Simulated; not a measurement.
# Hybrid functionals on glassy Ba4.1Hf30.6O65.3 (121 atoms), part 3 of 4

What does exact exchange change in glassy Ba4.1Hf30.6O65.3 (121 atoms)?

Kohn-Sham DFT, PBE, PAW (set soft_2), plane waves.

The cell: 5 Ba, 37 Hf and 79 O. The quench rate of 20 K/ps is orders of magnitude faster than experiment. The network of bonds at the start is that of the classical potential that made the cell. Only the Γ point is sampled, in a cell whose shortest periodic width is 12 Å. The levels lack spin–orbit coupling.

So far. Step 4 (Functional r2SCAN (500 eV)): Forces differ from the reference by 75 meV/Å r.m.s., 12 % of their size; the pressure by -4.5 GPa and the gap by +0.42 eV. Step 5 (Functional LDA): Forces differ from the reference by 141 meV/Å r.m.s., 22 % of their size; the pressure by -11 GPa and the gap by -0.15 eV.

**6. Functional PBE0**

PBE0 mixes in a quarter of exact exchange at all ranges.

This step: Kohn-Sham DFT, PBE0, PAW (set soft_2), plane waves.

The input, input.yaml:

```yaml
crystal:
  lattice:
    - [11.84387, 0.0, 0.0]
    - [0.0, 11.84387, 0.0]
    - [0.0, 0.0, 11.84387]
  atoms:
    [... the 121 atom lines of step 2 ...]
kpoints:
  mp_grid: { grid: [1, 1, 1] }
hamiltonian:
  xc: pbe0
scf:
  occupations: { method: fixed }
output:
  forces: true
  stress: true
  populations: true
  dos:
    method: { smearing: { sigma: 0.08 } }
    de: 0.1
    projected: { site_lists: { Ba: [Ba], Hf: [Hf], O: [O] } }
  eigenvalues: true
```

On the command line:

```sh
dft run input.yaml --threads 6 --pin off --max-ram 102400MiB --backend cuda --events-out ev --progress --plain --runs-dir out
```

Numbers of over 12 decimals in the logs are rounded to 6 here.

Log:

```text
[...]
GPU FFT provider: cuFFT
GPU libraries: cuBLAS 13.8.2, cuFFT 12.4.0, cuSOLVER 12.3.4
Crystal: 121 atoms, lattice volume = 1661.426 Å³
Basis set: ecut = 420 eV, 32423 PW (Γ), exchange–correlation on 160×160×160 points (8 copies of the dense FFT grid, shifted against one another)
Bands: 892, of which v1, the nominal top of the filled ones, is band 743 counted from 1 (742 counted from 0)
Symmetry: 1 space group operations
[...]
k-points: 1
[...]
GPU buffer pool allocated for 512000 grid points (all kernels)
[...]
SCF iter   1: F=—  HF=-656461.764055 eV  |F-HF|=—  |Δ(HF+E_count)|=         —  Δρ=3.62e-3  dr2=2.50e-1  ethr=1.77e-3  ⟨swp⟩=9.0  Hψ=3925  notcnv=0
[...]
SCF iter   4: F=—  HF=-656461.772727 eV  |F-HF|=—  |Δ(HF+E_count)|=   5.39e-3  Δρ=6.37e-4  dr2=5.95e-3  ethr=9.79e-7  ⟨swp⟩=4.0  Hψ=2358  notcnv=0
SCF iter   5: F=-656461.773156 eV  HF=-656461.773191 eV  |F-HF|=3.52e-5  |Δ(HF+E_count)|=   4.63e-4  Δρ=1.93e-4  dr2=4.65e-4  ethr=4.01e-7  ⟨swp⟩=4.0  Hψ=2264  notcnv=0
SCF 1 stopped early in 5 iterations: F = -656461.773156 eV  dr2 = 4.65e-4
[...]
GPU FFT provider: cuFFT
GPU libraries: cuBLAS 13.8.2, cuFFT 12.4.0, cuSOLVER 12.3.4
[...]
GPU buffer pool allocated for 512000 grid points (all kernels)
[...]
Exchange kernel: α = 0.2500, full range, Wigner–Seitz truncation, v(0) = 4807.6200 eV·Å³, q-mesh 1×1×1, nearest image of the exchange supercell L = 11.84 Å, pair-density grid 60×60×60, without the augmentation charges, whose exchange is taken in its separable form (sized by the pseudopotential files, [...]
Frozen-core exchange: fock
SCF iter   1: F=—  HF=-656405.278541 eV  |F-HF|=—  |Δ(HF+E_count)|=         —  Δρ=1.05e-2  dr2=2.50e0  ethr=3.13e-7  ⟨swp⟩=8.0  Hψ=6468  notcnv=0  reapply=1
[...]
SCF iter   6: F=—  HF=-656403.952852 eV  |F-HF|=—  |Δ(HF+E_count)|=   1.19e-2  Δρ=4.64e-4  dr2=2.54e-3  ethr=3.13e-7  ⟨swp⟩=4.0  Hψ=2796  notcnv=0
SCF iter   7: F=-656403.951957 eV  HF=-656403.951990 eV  |F-HF|=3.32e-5  |Δ(HF+E_count)|=   8.62e-4  Δρ=1.31e-4  dr2=2.55e-4  ethr=1.54e-7  ⟨swp⟩=3.0  Hψ=2443  notcnv=0
SCF 2 stopped early in 7 iterations: F = -656403.951957 eV  dr2 = 2.55e-4
[...]
hybrid outer 1: dexx = +1.015e0 eV, tail = 2.25e-2 eV
GPU FFT provider: cuFFT
GPU libraries: cuBLAS 13.8.2, cuFFT 12.4.0, cuSOLVER 12.3.4
GPU buffer pool allocated for 512000 grid points (all kernels)
[...]
Frozen-core exchange: fock
SCF iter   1: F=—  HF=-656403.914887 eV  |F-HF|=—  |Δ(HF+E_count)|=         —  Δρ=1.80e-4  dr2=4.99e-4  ethr=7.56e-6  ⟨swp⟩=3.0  Hψ=1965  notcnv=0
[...]
SCF iter   5: F=—  HF=-656403.914970 eV  |F-HF|=—  |Δ(HF+E_count)|=   2.95e-6  Δρ=8.66e-6  dr2=1.04e-6  ethr=6.76e-11  ⟨swp⟩=10.0  Hψ=2751  notcnv=0
SCF iter   6: F=-656403.914969 eV  HF=-656403.914969 eV  |F-HF|=5.54e-8  |Δ(HF+E_count)|=   2.69e-7  Δρ=2.24e-6  dr2=1.05e-7  ethr=6.63e-11  ⟨swp⟩=4.0  Hψ=2269  notcnv=0
SCF 3 stopped early in 6 iterations: F = -656403.914969 eV  dr2 = 1.05e-7
[...]
GPU FFT provider: cuFFT
GPU libraries: cuBLAS 13.8.2, cuFFT 12.4.0, cuSOLVER 12.3.4
GPU buffer pool allocated for 512000 grid points (all kernels)
[...]
Frozen-core exchange: fock
SCF iter   1: F=—  HF=-656403.914960 eV  |F-HF|=—  |Δ(HF+E_count)|=         —  Δρ=3.23e-6  dr2=1.85e-7  ethr=8.94e-10  ⟨swp⟩=9.0  Hψ=3312  notcnv=0  reapply=1
[...]
SCF iter   3: F=-656403.914960 eV  HF=-656403.914960 eV  |F-HF|=7.57e-9  |Δ(HF+E_count)|=   5.79e-8  Δρ=7.98e-7  dr2=9.51e-9  ethr=1.83e-11 (applied; sched 1.00e-12)  ⟨swp⟩=11.0  Hψ=2410  notcnv=0
SCF 4 converged in 3 iterations: F = -656403.914960 eV  dr2 = 9.51e-9
[...]
Free energy (F): -656403.914960 eV
Frozen-core exchange: fock
[...]
Internal energy: -656403.914960 eV  (E = F + TS)
E sigma→0 (E₀):  -656403.914960 eV
Fermi energy:    10.336565 eV
[...]
Σ components = -656403.914960   (vs F -656403.914960, Δ=0.00e0)
--- Forces (eV/Å), atoms counted from 1 ---
  atom   1  Ba    -0.87890817     0.23781227    -0.28497464
  atom   2  Ba    -0.75477535     0.76038675     0.81131209
  atom   3  Ba     0.81431714     0.60529949    -0.14692834
  atom   4  Ba    -0.60798860     0.31504876    -0.26649576
[...]
atom 121  O      0.43912394     1.25043350     0.20775306
  max |Σ_I F_I| component: 5.80e-5 eV/Å
--- Stress (GPa, compression-positive) ---
       -5.917059       1.154072       0.014511
        1.154072      -7.783327       2.540793
        0.014511       2.540793      -8.141600
  P = ⅓ Tr σ = -7.2807 GPa (-72.807 kbar)
--- Band table (eV) ---
[...]
--- Löwdin populations: 121 sites ---
  site symbol       q [e]
     0     Ba      8.1802
     1     Ba      8.1753
     2     Ba      8.1729
[...]
120      O      6.7684
  spilling = 0.003640 (of n_electrons = 1486.000000)
```

Wall time 1.9 min (1 × NVIDIA H100 80GB HBM3 with 6 threads of AMD EPYC 7R13 (Zen 3), shared host); peak memory 8.1 GiB.

That memory is the host's; the program planned up to 8.2 GiB on the GPU.

Forces differ from the reference by 103 meV/Å r.m.s., 16 % of their size; the pressure by -4.4 GPa and the gap by +2.2 eV. It took 1.9 min and 21 cycles; the reference's time can't be set against it, since the two runs asked for unlike analyses.

**7. Functional PBEsol**

PBEsol restores the gradient expansion of exchange for slowly varying densities and usually gives shorter bonds in solids than PBE.

This step: Kohn-Sham DFT, PBEsol, PAW (set soft_2), plane waves.

input.yaml, as its differences from that of step 6:

```diff
@@ -10,3 +10,3 @@
 hamiltonian:
-  xc: pbe0
+  xc: pbesol
 scf:
```

Log:

```text
[...]
GPU FFT provider: cuFFT
GPU libraries: cuBLAS 13.8.2, cuFFT 12.4.0, cuSOLVER 12.3.4
Crystal: 121 atoms, lattice volume = 1661.426 Å³
Basis set: ecut = 420 eV, 32423 PW (Γ), exchange–correlation on 160×160×160 points (8 copies of the dense FFT grid, shifted against one another)
Bands: 892, of which v1, the nominal top of the filled ones, is band 743 counted from 1 (742 counted from 0)
Symmetry: 1 space group operations
[...]
k-points: 1
[...]
GPU buffer pool allocated for 512000 grid points (all kernels)
[...]
SCF iter   1: F=—  HF=-650944.238349 eV  |F-HF|=—  |Δ(HF+E_count)|=         —  Δρ=1.59e-2  dr2=3.63e0  ethr=1.77e-3  ⟨swp⟩=4.0  Hψ=2720  notcnv=0  defer=147
[...]
SCF iter  10: F=—  HF=-650943.400562 eV  |F-HF|=—  |Δ(HF+E_count)|=   6.72e-8  Δρ=2.60e-6  dr2=1.57e-7  ethr=1.11e-10  ⟨swp⟩=2.0  Hψ=1486  notcnv=0  defer=146
SCF iter  11: F=-650943.400562 eV  HF=-650943.400562 eV  |F-HF|=4.21e-8  |Δ(HF+E_count)|=   1.28e-7  Δρ=2.24e-6  dr2=7.60e-8  ethr=6.73e-12  ⟨swp⟩=14.0  Hψ=5332  notcnv=0
SCF 1 converged in 11 iterations: F = -650943.400562 eV  dr2 = 7.60e-8
[...]
SCF converged after 11 iterations
Free energy (F): -650943.400562 eV
[...]
Internal energy: -650943.400562 eV  (E = F + TS)
E sigma→0 (E₀):  -650943.400562 eV
Fermi energy:    11.594956 eV
[...]
Σ components = -650943.400562   (vs F -650943.400562, Δ=0.00e0)
--- Forces (eV/Å), atoms counted from 1 ---
  atom   1  Ba    -0.81086289     0.21443897    -0.23770055
  atom   2  Ba    -0.66460457     0.72768706     0.77411666
  atom   3  Ba     0.75595866     0.55899672    -0.14036597
  atom   4  Ba    -0.55730574     0.26837237    -0.26319434
[...]
atom 121  O      0.46413997     1.17489530     0.22315620
  max |Σ_I F_I| component: 1.18e-4 eV/Å
--- Stress (GPa, compression-positive) ---
       -7.374139       1.082757      -0.062012
        1.082757      -9.111697       2.337168
       -0.062012       2.337168      -9.352724
  P = ⅓ Tr σ = -8.6129 GPa (-86.129 kbar)
--- Band table (eV) ---
[...]
--- Löwdin populations: 121 sites ---
  site symbol       q [e]
     0     Ba      8.1940
     1     Ba      8.1890
     2     Ba      8.1874
[...]
120      O      6.6841
  spilling = 0.003520 (of n_electrons = 1486.000000)
```

The job ended after 4.6 s (1 × NVIDIA H100 80GB HBM3 with 6 threads; peak memory 1.4 GiB).

That memory is the host's; the program planned up to 5.9 GiB on the GPU.

Forces differ from the reference by 72 meV/Å r.m.s., 11 % of their size; the pressure by -5.7 GPa and the gap by -0.08 eV.

**8. Functional B3LYP**

B3LYP mixes in a fifth of exact exchange at all ranges, with LYP correlation.

This step: Kohn-Sham DFT, B3LYP, PAW (set soft_2), plane waves.

input.yaml, as its differences from that of step 7:

```diff
@@ -10,3 +10,3 @@
 hamiltonian:
-  xc: pbesol
+  xc: b3lyp
 scf:
```

Log:

```text
[...]
GPU FFT provider: cuFFT
GPU libraries: cuBLAS 13.8.2, cuFFT 12.4.0, cuSOLVER 12.3.4
Crystal: 121 atoms, lattice volume = 1661.426 Å³
Basis set: ecut = 420 eV, 32423 PW (Γ), exchange–correlation on 160×160×160 points (8 copies of the dense FFT grid, shifted against one another)
Bands: 892, of which v1, the nominal top of the filled ones, is band 743 counted from 1 (742 counted from 0)
Symmetry: 1 space group operations
[...]
k-points: 1
[...]
GPU buffer pool allocated for 512000 grid points (all kernels)
[...]
SCF iter   1: F=—  HF=-657204.581135 eV  |F-HF|=—  |Δ(HF+E_count)|=         —  Δρ=1.91e-2  dr2=4.65e0  ethr=1.77e-3  ⟨swp⟩=9.0  Hψ=3884  notcnv=0
[...]
SCF iter   5: F=—  HF=-657203.456583 eV  |F-HF|=—  |Δ(HF+E_count)|=   3.80e-4  Δρ=3.76e-4  dr2=1.67e-3  ethr=1.06e-6  ⟨swp⟩=3.0  Hψ=2282  notcnv=0
SCF iter   6: F=-657203.456881 eV  HF=-657203.456873 eV  |F-HF|=8.59e-6  |Δ(HF+E_count)|=   2.90e-4  Δρ=1.55e-4  dr2=2.26e-4  ethr=1.13e-7  ⟨swp⟩=3.0  Hψ=2279  notcnv=0
SCF 1 stopped early in 6 iterations: F = -657203.456881 eV  dr2 = 2.26e-4
[...]
GPU FFT provider: cuFFT
GPU libraries: cuBLAS 13.8.2, cuFFT 12.4.0, cuSOLVER 12.3.4
[...]
GPU buffer pool allocated for 512000 grid points (all kernels)
[...]
Frozen-core exchange: fock
SCF iter   1: F=—  HF=-657180.279286 eV  |F-HF|=—  |Δ(HF+E_count)|=         —  Δρ=9.43e-3  dr2=2.07e0  ethr=1.52e-7  ⟨swp⟩=10.0  Hψ=6618  notcnv=0  reapply=1
[...]
SCF iter   7: F=—  HF=-657179.178714 eV  |F-HF|=—  |Δ(HF+E_count)|=   5.98e-3  Δρ=2.53e-4  dr2=8.74e-4  ethr=4.33e-8  ⟨swp⟩=5.0  Hψ=3158  notcnv=0
SCF iter   8: F=-657179.178421 eV  HF=-657179.178457 eV  |F-HF|=3.62e-5  |Δ(HF+E_count)|=   2.57e-4  Δρ=6.04e-5  dr2=7.00e-5  ethr=4.33e-8  ⟨swp⟩=4.0  Hψ=2557  notcnv=0
SCF 2 stopped early in 8 iterations: F = -657179.178421 eV  dr2 = 7.00e-5
[...]
hybrid outer 1: dexx = +5.324e-1 eV, tail = 9.58e-3 eV
GPU FFT provider: cuFFT
GPU libraries: cuBLAS 13.8.2, cuFFT 12.4.0, cuSOLVER 12.3.4
GPU buffer pool allocated for 512000 grid points (all kernels)
[...]
Frozen-core exchange: fock
SCF iter   1: F=—  HF=-657179.158763 eV  |F-HF|=—  |Δ(HF+E_count)|=         —  Δρ=9.65e-5  dr2=1.42e-4  ethr=3.22e-6  ⟨swp⟩=3.0  Hψ=1967  notcnv=0
[...]
SCF iter   6: F=—  HF=-657179.158809 eV  |F-HF|=—  |Δ(HF+E_count)|=   8.46e-8  Δρ=9.87e-7  dr2=1.30e-8  ethr=1.70e-11  ⟨swp⟩=4.0  Hψ=2180  notcnv=0
SCF iter   7: F=-657179.158809 eV  HF=-657179.158809 eV  |F-HF|=1.40e-9  |Δ(HF+E_count)|=   2.79e-9  Δρ=4.40e-7  dr2=4.71e-9  ethr=2.34e-11 (applied; sched 1.00e-12)  ⟨swp⟩=2.0  Hψ=1967  notcnv=0
SCF 3 converged in 7 iterations: F = -657179.158809 eV  dr2 = 4.71e-9
[...]
GPU FFT provider: cuFFT
GPU libraries: cuBLAS 13.8.2, cuFFT 12.4.0, cuSOLVER 12.3.4
GPU buffer pool allocated for 512000 grid points (all kernels)
[...]
Frozen-core exchange: fock
SCF iter   1: F=—  HF=-657179.158805 eV  |F-HF|=—  |Δ(HF+E_count)|=         —  Δρ=1.61e-6  dr2=4.75e-8  ethr=2.26e-10  ⟨swp⟩=9.0  Hψ=3324  notcnv=0  reapply=1
[...]
SCF iter   2: F=-657179.158805 eV  HF=-657179.158805 eV  |F-HF|=6.98e-10  |Δ(HF+E_count)|=   1.29e-8  Δρ=4.25e-7  dr2=2.59e-9  ethr=1.29e-11 (applied; sched 2.83e-12)  ⟨swp⟩=3.0  Hψ=1983  notcnv=0
SCF 4 converged in 2 iterations: F = -657179.158805 eV  dr2 = 2.59e-9
[...]
Free energy (F): -657179.158805 eV
Frozen-core exchange: fock
[...]
Internal energy: -657179.158805 eV  (E = F + TS)
E sigma→0 (E₀):  -657179.158805 eV
Fermi energy:    10.740281 eV
[...]
Σ components = -657179.158805   (vs F -657179.158805, Δ=-1.16e-10)
--- Forces (eV/Å), atoms counted from 1 ---
  atom   1  Ba    -0.89193951     0.18159105    -0.34526095
  atom   2  Ba    -0.83832863     0.78947686     0.87946398
  atom   3  Ba     0.85440287     0.62244822    -0.09428136
  atom   4  Ba    -0.60811896     0.32924294    -0.25852099
[...]
atom 121  O      0.59408544     1.21184202     0.19389729
  max |Σ_I F_I| component: 9.87e-5 eV/Å
--- Stress (GPa, compression-positive) ---
       -1.532306       1.127668       0.066675
        1.127668      -3.425439       2.521828
        0.066675       2.521828      -3.730355
  P = ⅓ Tr σ = -2.8960 GPa (-28.960 kbar)
--- Band table (eV) ---
[...]
--- Löwdin populations: 121 sites ---
  site symbol       q [e]
     0     Ba      8.1778
     1     Ba      8.1743
     2     Ba      8.1716
[...]
120      O      6.7681
  spilling = 0.003417 (of n_electrons = 1486.000000)
```

Wall time 1.9 min (1 × NVIDIA H100 80GB HBM3 with 6 threads); peak memory 8.2 GiB; 8.6 min of CPU time.

That memory is the host's; the program planned up to 8.2 GiB on the GPU.

Forces differ from the reference by 70 meV/Å r.m.s., 11 % of their size; the gap by +1.8 eV. It took 1.9 min and 23 cycles; the reference's time can't be set against it, since the two runs asked for unlike analyses.

**9. A run with a doubtful setting**

The input is spoilt on purpose; the run shows how that looks.

This step: Kohn-Sham DFT, PBE, PAW (set soft_2), localised support functions (low).

input.yaml, the sections that differ from step 8:

```yaml
hamiltonian:
  xc: pbe
scf:
  occupations: { method: fixed }
  eigensolver: { kind: { support_functions: { accuracy: low, radius: "4 eV" } } }
  max_iter: 60
output:
  forces: true
# crystal, kpoints: as in step 8
```

Log:

```text
Error: YAML parse error: error: line 134 column 70: expected [length], got [energy] (`eV`)
   --> <input>:134:66
    |
132 | …
133 | …upations: { method: fixed }
134 | …ensolver: { kind: { support_functions: { accuracy: low, radius: "4 eV" } } }
    |                                                                  ^ expected [length], got [energy] (`eV`)
135 | …_iter: 60
136 | …t:
    |
```

Elapsed: 0.04 s, on 6 threads; peak memory 0.027 GiB.

The run ended with an error.

The program's message: “Error: YAML parse error: error: line 134 column 70: expected [length], got [energy] (`eV`)”

The fault in the input: a radius in the wrong unit (support_functions.accuracy = "low" and support_functions.radius = "4 eV"). The fix is to give the radius as a length.

**10. Cost against change**

Differences are against the plane-wave reference (Kohn-Sham DFT, PBE, PAW (set soft_2), plane waves), whose r.m.s. force component is 0.648 eV/Å. Times are for 1 × NVIDIA H100 80GB HBM3 with 6 threads of AMD EPYC 7R13 (Zen 3), shared host. The reference's time includes grids, which some other runs skip.

```
                       run  Δ force, r.m.s. (meV/Å)  share of r.m.s. force (%)  Δ pressure (GPa)  Δ gap (eV)  cycles     time  host memory (GiB)  planned on the GPU (GiB)
                 reference                        -                          -                 -           -      11    5.5 s                1.4                       5.9
          functional HSE06                      105                       16.2             -4.41        1.47      24  2.1 min                8.1                       8.2
functional r2SCAN (500 eV)                     74.8                       11.5             -4.47       0.420      11    6.5 s                1.6                         7
            functional LDA                      141                       21.7             -10.6      -0.148      11    4.5 s                1.4                         6
           functional PBE0                      103                       15.9             -4.38        2.23      21  1.9 min                8.1                       8.2
         functional PBEsol                     71.6                       11.0             -5.72       -0.08      11    4.6 s                1.4                       5.9
          functional B3LYP                     70.4                       10.9           -3.0e-4        1.80      23  1.9 min                8.2                       8.2
```

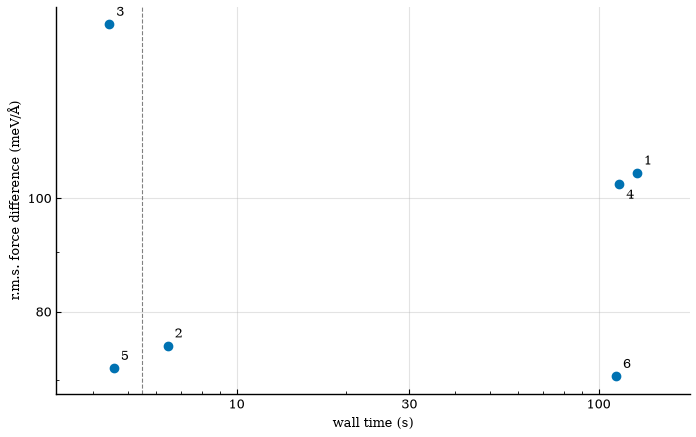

Force difference from the reference against wall time; the dashed line marks the reference's time. Points: 1 functional HSE06; 2 functional r2SCAN (500 eV); 3 functional LDA; 4 functional PBE0; 5 functional PBEsol; 6 functional B3LYP.

[end of part 3 of 4]

[Logs are printed without paths, hosts, clocks, repeated set-up lines and the standing remarks that a program may print on its own settings, such as how far it seeks lower states.]

[Hosts, paths, dates, database ids (printed as entryN), source tags and the programs' standing remarks are cut or masked in the printed files.]
